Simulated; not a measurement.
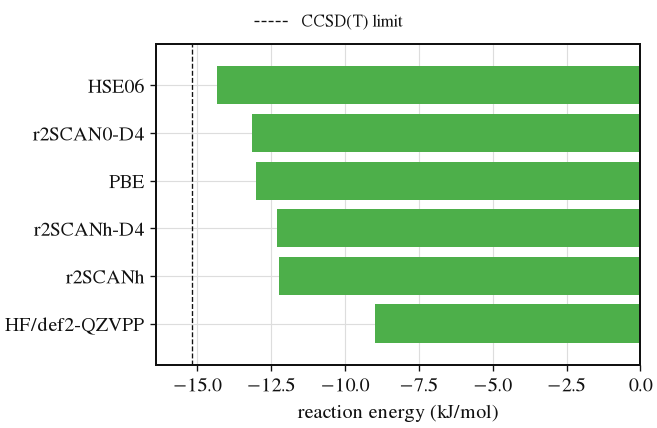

Electronic reaction energy of CH₃FOSn (C[O][Sn][F]) [singlet] + BNH₄S (NBS) → CH₆BNS (CNBS) + SnHOF ([OH][Sn][F]) [singlet] (SMILES in brackets) at several levels (functionals in def2-TZVPP unless a basis is named), isolated molecules at PBE0-D4 triple-zeta geometries, minima by their frequencies, no zero-point or thermal terms. The line is frozen-core CCSD(T) at the basis limit (MP2 extrapolated from triple and quadruple zeta, plus CCSD(T) less MP2 in a smaller set). No dispersion term is added to HSE06, PBE and r2SCANh. Core potentials past Kr.

**What range do the values span, the line included?**

From −15.2 kJ/mol (CCSD(T) limit) to −9.0 kJ/mol (HF/def2-QZVPP).

**Give the values.**

| level | kJ/mol | less CCSD(T) limit |
| --- | --- | --- |
| HSE06 | −14.3 | 0.9 |
| r2SCAN0-D4 | −13.2 | 2.0 |
| PBE | −13.0 | 2.2 |
| r2SCANh-D4 | −12.3 | 2.9 |
| r2SCANh | −12.2 | 3.0 |
| HF/def2-QZVPP | −9.0 | 6.2 |
| CCSD(T) limit | −15.2 | 0.0 |

Note: outer-core shells are correlated without core-valence functions, which makes the correlated values less sure; spin-orbit coupling is left out, and with Sn it can shift these values; one conformer of each flexible molecule.
